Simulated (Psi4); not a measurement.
## Run report: CF$_{2}$I, field calculation

- system: CF$_{2}$I, multiplicity 2, SMILES F[C](F)I
- method: HF/def2-TZVPD, UHF, core potentials def2, in an applied electric field, ddCOSMO solvent acetonitrile (Psi4 1.11)

The geometry comes from this level: PBE0-D4/def2-TZVP.

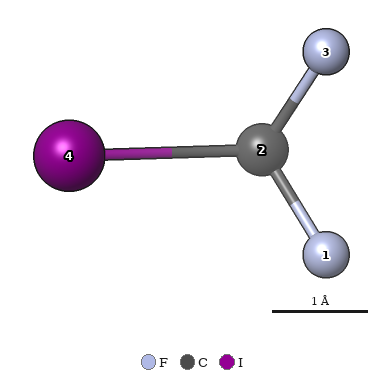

**Figure 1.** The input geometry (ball-and-stick view, seen on its broad side; atoms are numbered from 1 in the order of the input). Bond lengths as drawn: C–F 1.31 Å and C–I 2.11 Å.

### The input (cf2i.inp)
```
memory 1600 MB

molecule geom {
  0 2
  F      2.28940320     0.15949288     1.22057410
  C     -0.09939959    -0.18746083     0.64212894
  F     -0.47772276    -2.56133479     0.02343260
  I     -1.60740104     2.47535225    -1.92468606
  units bohr
  symmetry c1
  no_reorient
  no_com
}

set basis def2-TZVPD
set reference uhf
set scf_type disk_df
set perturb_h true
set perturb_with dipole
set perturb_dipole [0.0, 0.0, 0.001]
set df_scf_guess false
set scf_initial_accelerator none
set ddx true
set ddx_model cosmo
set ddx_solvent acetonitrile
set ddx_radii_set uff

energy('scf')
```

Run on 1 thread of Intel Xeon @ 2.50GHz (Skylake/Cascade Lake), 16 GiB of memory available, shared host.

Command:
```bash
psi4 -i cf2i.inp -o cf2i.out -n 1
```

### Log
```
Psi4 1.11 release

  PCM or DDX continuum solvation does not make use of molecular symmetry: further calculations in C1 point group.

   => Loading Basis Set <=

    Name: DEF2-TZVPD
    Role: ORBITAL
    Keyword: BASIS

    !!!  WARNING: ECP capability is in beta. Please check occupations closely.  !!!

         ---------------------------------------------------------
                                   SCF
                              UHF Reference
                        1 Threads,   1525 MiB Core
         ---------------------------------------------------------

  ==> Geometry <==

    Molecular point group: c1
    Full point group: C1

    Geometry (in Bohr), charge = 0, multiplicity = 2:

       Center              X                  Y                   Z               Mass
    ------------   -----------------  -----------------  -----------------  -----------------
         F            2.289403200000     0.159492880000     1.220574100000    18.998403162730
         C           -0.099399590000    -0.187460830000     0.642128940000    12.000000000000
         F           -0.477722760000    -2.561334790000     0.023432600000    18.998403162730
         I           -1.607401040000     2.475352250000    -1.924686060000   126.904471900000

  Running in c1 symmetry.

  Rotational constants: A =      0.36816  B =      0.03580  C =      0.03287 [cm^-1]
  Rotational constants: A =  11037.13131  B =   1073.13263  C =    985.34718 [MHz]
  Nuclear repulsion =  182.538991788473993

  Charge       = 0
  Multiplicity = 2
  Electrons    = 49
  Nalpha       = 25
  Nbeta        = 24

  ==> Algorithm <==

  SCF Algorithm Type is DISK_DF.
  DIIS enabled.
  MOM disabled.
  Fractional occupation disabled.
  Guess Type is SAD.
  Energy threshold   = 1.00e-06
  Density threshold  = 1.00e-06
  Integral threshold = 1.00e-12

  ==> Primary Basis <==

  Basis Set: DEF2-TZVPD
    Blend: DEF2-TZVPD
    Number of shells: 60
    Number of basis functions: 176
    Number of Cartesian functions: 204
    Spherical Harmonics?: true
    Max angular momentum: 3

  Core potential: DEF2-TZVPD
    Number of shells: 4
    Number of ECP primitives: 29
    Number of ECP core electrons: 28
    Max angular momentum: 3

   => Loading Basis Set <=

    Name: (DEF2-TZVPD AUX)
    Role: JKFIT
    Keyword: DF_BASIS_SCF

  +----------------------------------------------------------------+
  |                                                                |
  |                        888      888 Y8b    d8Y                 |
  |                        888      888  Y8b  d8Y                  |
  |                        888      888   Y8888Y                   |
  |                    .d88888  .d88888    Y88Y                    |
  |                   d88  888 d88  888    d88b                    |
  |                   888  888 888  888   d8888b                   |
  |                   Y88b 888 Y88b 888  d8Y  Y8b                  |
  |                     Y88888   Y88888 d8Y    Y8b                 |
  |                                                                |
  |                              |
  |                         Version: 0.7.0                         |
  |                                                                |
  +----------------------------------------------------------------+
    enable_fmm              = True
    eta                     = 0.1
    fmm_local_lmax          = 6
    fmm_multipole_lmax      = 9
    incore                  = False
    jacobi_n_diis           = 20
    lmax                    = 9
    logfile                 =
    maxiter                 = 100
    n_lebedev               = 302
    n_proc                  = 1
    shift                   = -1.0
    solvent_kappa           = 0.0
    solvent_epsilon         = 35.688
    solvent_epsilon_optical = 1.806
    tol                     = 1e-08

    DDX numerical integration setup:

    dft_block_scheme     = ATOMIC
    dft_nuclear_scheme   = BECKE
    dft_pruning_scheme   = ROBUST
    dft_radial_points    = 35
    dft_radial_scheme    = BECKE
    dft_spherical_points = 110

    Cavity sphere setup (in Angstrom):

    Charge       X            Y            Z          Radius
    ------   ----------   ----------   ----------   ----------
      9.00     1.211500     0.084400     0.645900     1.850200
      6.00    -0.052600    -0.099200     0.339800     2.118050
      9.00    -0.252800    -1.355400     0.012400     1.850200
     25.00    -0.850600     1.309900    -1.018500     2.475000

    Cavity sphere setup (in Bohr):

    Charge       X            Y            Z          Radius
    ------   ----------   ----------   ----------   ----------
      9.00     2.289403     0.159493     1.220574     3.496371
      6.00    -0.099400    -0.187461     0.642129     4.002534
      9.00    -0.477723    -2.561335     0.023433     3.496371
     25.00    -1.607401     2.475352    -1.924686     4.677072

  ==> Integral Setup <==

  ==> DiskDFJK: Density-Fitted J/K Matrices <==

    J tasked:                  Yes
    K tasked:                  Yes
    wK tasked:                  No
    Integrals threads:           1
    Memory [MiB]:             1144
    Algorithm:                Core
    Integral Cache:           NONE
    Schwarz Cutoff:          1E-12
    Fitting Condition:       1E-10

   => Auxiliary Basis Set <=

  Basis Set: (DEF2-TZVPD AUX)
    Blend: DEF2-UNIVERSAL-JKFIT
    Number of shells: 121
    Number of basis functions: 447
    Number of Cartesian functions: 584
    Spherical Harmonics?: true
    Max angular momentum: 5

  Perturbing V by 0.001000 mu(z).
  Minimum eigenvalue in the overlap matrix is 3.4616971403E-04.
  Reciprocal condition number of the overlap matrix is 4.1762607680E-05.
    Using symmetric orthogonalization.

  ==> Pre-Iterations <==

  SCF Guess: Superposition of Atomic Densities via on-the-fly atomic UHF (no occupation information).

   -------------------------
    Irrep   Nso     Nmo
   -------------------------
     A        176     176
   -------------------------
    Total     176     176
   -------------------------

  ==> Iterations <==

                           Total Energy        Delta E     RMS |[F,P]|

   @DF-UHF iter SAD:  -530.59889495008395   -5.30599e+02   0.00000e+00
   @DF-UHF iter   1:  -533.08078785271312   -2.48189e+00   4.85337e-03 DIIS
   @DF-UHF iter   2:  -533.35433496138239   -2.73547e-01   2.84757e-03 DIIS
   @DF-UHF iter   3:  -533.43531035973365   -8.09754e-02   4.09312e-04 DIIS
   @DF-UHF iter   4:  -533.44261340910157   -7.30305e-03   2.46069e-04 DIIS
   @DF-UHF iter   5:  -533.44543823521371   -2.82483e-03   1.42744e-04 DIIS
   @DF-UHF iter   6:  -533.44727032279900   -1.83209e-03   6.96179e-05 DIIS
   @DF-UHF iter   7:  -533.44776975759271   -4.99435e-04   4.09117e-05 DIIS
   @DF-UHF iter   8:  -533.44793372067215   -1.63963e-04   2.44408e-05 DIIS
   @DF-UHF iter   9:  -533.44801743675396   -8.37161e-05   1.43747e-05 DIIS
   @DF-UHF iter  10:  -533.44804628479687   -2.88480e-05   8.40587e-06 DIIS
   @DF-UHF iter  11:  -533.44805857773804   -1.22929e-05   3.43165e-06 DIIS
   @DF-UHF iter  12:  -533.44806030984671   -1.73211e-06   1.35815e-06 DIIS
   @DF-UHF iter  13:  -533.44806050994976   -2.00103e-07   5.96454e-07 DIIS
  Energy and wave function converged.

  ==> Post-Iterations <==

   @Spin Contamination Metric:   1.497795860E-02
   @S^2 Expected:                7.500000000E-01
   @S^2 Observed:                7.649779586E-01
   @S   Expected:                5.000000000E-01
   @S   Observed:                5.000000000E-01

    Orbital Energies [Eh]
    ---------------------

    Alpha Occupied:

       1A    -26.360535     2A    -26.359922     3A    -11.470874
       4A     -7.761736     5A     -5.617276     6A     -5.606251
       7A     -5.605821     8A     -2.313043     9A     -2.308052
      10A     -2.307513    11A     -2.296020    12A     -2.296013
      13A     -1.727339    14A     -1.659264    15A     -1.010549
      16A     -0.906421    17A     -0.817514    18A     -0.808637
      19A     -0.770670    20A     -0.720191    21A     -0.680332
      22A     -0.581767    23A     -0.436818    24A     -0.398387
      25A     -0.376488

    Alpha Virtual:

      26A      0.020536    27A      0.039667    28A      0.061033
      29A      0.077011    30A      0.092939    31A      0.126583
      32A      0.139323    33A      0.141206    34A      0.153177
      35A      0.153938    36A      0.192027    37A      0.196186
      38A      0.202049    39A      0.212767    40A      0.222354
      41A      0.228767    42A      0.256402    43A      0.293509
      44A      0.302734    45A      0.329113    46A      0.355130
      47A      0.364458    48A      0.387300    49A      0.395277
      50A      0.415836    51A      0.440527    52A      0.442513
      53A      0.463165    54A      0.487447    55A      0.501728
      56A      0.508709    57A      0.515792    58A      0.532001
      59A      0.550778    60A      0.558021    61A      0.562010
      62A      0.606434    63A      0.626195    64A      0.715734
      65A      0.725608    66A      0.751602    67A      0.755374
      68A      0.772613    69A      0.792241    70A      0.802468
      71A      0.824843    72A      0.912940    73A      0.941525
      74A      0.996957    75A      1.012775    76A      1.013971
      77A      1.084791    78A      1.087080    79A      1.113307
      80A      1.115265    81A      1.126498    82A      1.156378
      83A      1.158269    84A      1.212681    85A      1.234826
      86A      1.263039    87A      1.338004    88A      1.338629
      89A      1.379031    90A      1.399708    91A      1.408203
      92A      1.442505    93A      1.473169    94A      1.515166
      95A      1.567699    96A      1.611959    97A      1.737734
      98A      1.769729    99A      1.770078   100A      1.775213
     101A      1.819491   102A      1.867844   103A      1.871876
     104A      2.270331   105A      2.391267   106A      2.403711
     107A      2.427608   108A      2.466749   109A      2.475660
     110A      2.578094   111A      2.659308   112A      2.711004
     113A      2.719394   114A      2.850452   115A      2.922330
     116A      3.024596   117A      3.228546   118A      3.372096
     119A      3.427884   120A      3.431800   121A      3.468572
     122A      3.469134   123A      3.480802   124A      3.517432
     125A      3.520533   126A      3.551216   127A      3.578574
     128A      3.643732   129A      3.659723   130A      3.739487
     131A      3.762425   132A      3.791783   133A      3.880202
     134A      3.931606   135A      4.115727   136A      4.164426
     137A      4.230939   138A      4.328117   139A      4.367126
     140A      4.506701   141A      4.515199   142A      4.994930
     143A      5.670398   144A      5.773479   145A      7.343257
     146A      7.349518   147A      7.351348   148A      7.352218
     149A      7.358118   150A      7.420770   151A      7.464810
     152A      7.558253   153A      7.671836   154A      7.765604
     155A      7.868885   156A      7.874872   157A      7.999041
     158A      8.159533   159A      9.039224   160A      9.077423
     161A      9.083949   162A      9.121575   163A      9.358534
     164A      9.359865   165A      9.397084   166A      9.566548
     167A      9.807747   168A      9.893996   169A     23.552733
     170A     35.224153   171A     35.258837   172A     35.459794
     173A     43.696992   174A     59.032779   175A     59.094277
     176A    118.719287

    Beta Occupied:

       1A    -26.356140     2A    -26.355523     3A    -11.442969
       4A     -7.760548     5A     -5.614776     6A     -5.605663
       7A     -5.605415     8A     -2.311731     9A     -2.306461
      10A     -2.306436    11A     -2.295661    12A     -2.295660
      13A     -1.712722    14A     -1.648000    15A     -0.975501
      16A     -0.890206    17A     -0.806429    18A     -0.763228
      19A     -0.745204    20A     -0.687938    21A     -0.675587
      22A     -0.525587    23A     -0.397839    24A     -0.396389

    Beta Virtual:

      25A      0.020842    26A      0.039745    27A      0.050950
      28A      0.069249    29A      0.086175    30A      0.115204
      31A      0.127726    32A      0.143578    33A      0.149685
      34A      0.154546    35A      0.165553    36A      0.192752
      37A      0.197395    38A      0.210092    39A      0.212965
      40A      0.229999    41A      0.237734    42A      0.262707
      43A      0.303099    44A      0.310382    45A      0.338058
      46A      0.357955    47A      0.366687    48A      0.391368
      49A      0.397338    50A      0.436793    51A      0.441386
      52A      0.450815    53A      0.487707    54A      0.497191
      55A      0.508824    56A      0.513297    57A      0.526706
      58A      0.543439    59A      0.560323    60A      0.566480
      61A      0.574651    62A      0.616541    63A      0.631381
      64A      0.719987    65A      0.727605    66A      0.753457
      67A      0.764412    68A      0.773876    69A      0.793176
      70A      0.814791    71A      0.825642    72A      0.917457
      73A      0.947838    74A      1.009532    75A      1.027812
      76A      1.029249    77A      1.091406    78A      1.091498
      79A      1.117602    80A      1.125961    81A      1.135266
      82A      1.163165    83A      1.165428    84A      1.220074
      85A      1.240929    86A      1.267026    87A      1.342889
      88A      1.353336    89A      1.391776    90A      1.410444
      91A      1.420067    92A      1.444783    93A      1.485165
      94A      1.525176    95A      1.572801    96A      1.621283
      97A      1.750238    98A      1.773523    99A      1.774284
     100A      1.777316   101A      1.826046   102A      1.870762
     103A      1.955709   104A      2.280251   105A      2.402266
     106A      2.408909   107A      2.437688   108A      2.470584
     109A      2.496891   110A      2.586713   111A      2.669071
     112A      2.722369   113A      2.731311   114A      2.865026
     115A      2.933972   116A      3.041183   117A      3.250941
     118A      3.381014   119A      3.452433   120A      3.452681
     121A      3.469679   122A      3.472203   123A      3.486597
     124A      3.537183   125A      3.543523   126A      3.572258
     127A      3.588457   128A      3.664485   129A      3.678586
     130A      3.755392   131A      3.765589   132A      3.807263
     133A      3.896824   134A      3.941678   135A      4.127142
     136A      4.179913   137A      4.247403   138A      4.331332
     139A      4.372847   140A      4.509993   141A      4.520758
     142A      4.997002   143A      5.677814   144A      5.780296
     145A      7.346259   146A      7.353069   147A      7.354859
     148A      7.355919   149A      7.361460   150A      7.422937
     151A      7.467067   152A      7.561059   153A      7.674250
     154A      7.770344   155A      7.873063   156A      7.879114
     157A      8.001730   158A      8.161912   159A      9.047516
     160A      9.085432   161A      9.092034   162A      9.130291
     163A      9.362528   164A      9.367552   165A      9.403219
     166A      9.567997   167A      9.811088   168A      9.896893
     169A     23.574649   170A     35.224662   171A     35.258922
     172A     35.460939   173A     43.697416   174A     59.035299
     175A     59.096775   176A    118.719328

    Final Occupation by Irrep:
              A
    DOCC [    24 ]
    SOCC [     1 ]
    NA   [    25 ]
    NB   [    24 ]

  @DF-UHF Final Energy:  -533.44806050994976

   => Energetics <=

    Nuclear Repulsion Energy =            182.5389917884739930
    One-Electron Energy =               -1210.1592277682843815
    Two-Electron Energy =                 494.1741532494528428
    DD Solvation Energy =                 -0.0019777795922505
    Total Energy =                       -533.4480605099497552

  UHF NO Occupations:
  HONO-2 :   23  A 1.9986781
  HONO-1 :   24  A 1.9949174
  HONO-0 :   25  A 1.0000000
  LUNO+0 :   26  A 0.0050826
  LUNO+1 :   27  A 0.0013219
  LUNO+2 :   28  A 0.0003537
  LUNO+3 :   29  A 0.0003425

Computation Completed

Properties will be evaluated at   0.000000,   0.000000,   0.000000 [a0]

Properties computed using the SCF density matrix

 Multipole Moments:

 ------------------------------------------------------------------------------------
     Multipole            Electronic (a.u.)      Nuclear  (a.u.)        Total (a.u.)
 ------------------------------------------------------------------------------------

 L = 1.  Multiply by 2.5417464519 to convert [e a0] to [Debye]
 Dipole X            :         24.2054264          -24.4762996           -0.2708732
 Dipole Y            :        -38.8215365           39.1424641            0.3209276
 Dipole Z            :         32.9065276          -33.0683176           -0.1617899
 Magnitude           :                                                    0.4500475

 ------------------------------------------------------------------------------------

	total time  =         22 seconds =       0.37 minutes

    Psi4 run time: 0:00:21.27
```

### Summary

- outcome: converged
- total energy: −533.448061 hartree
- solvation energy: −0.001978 hartree
- basis functions: 176
- ⟨S²⟩: 0.765
- dipole moment: 1.14 D
- wall time: 23 s
- peak memory: 0.29 GiB

Settings chosen away from the usual ones: df_scf_guess set to false; scf_initial_accelerator set to none.
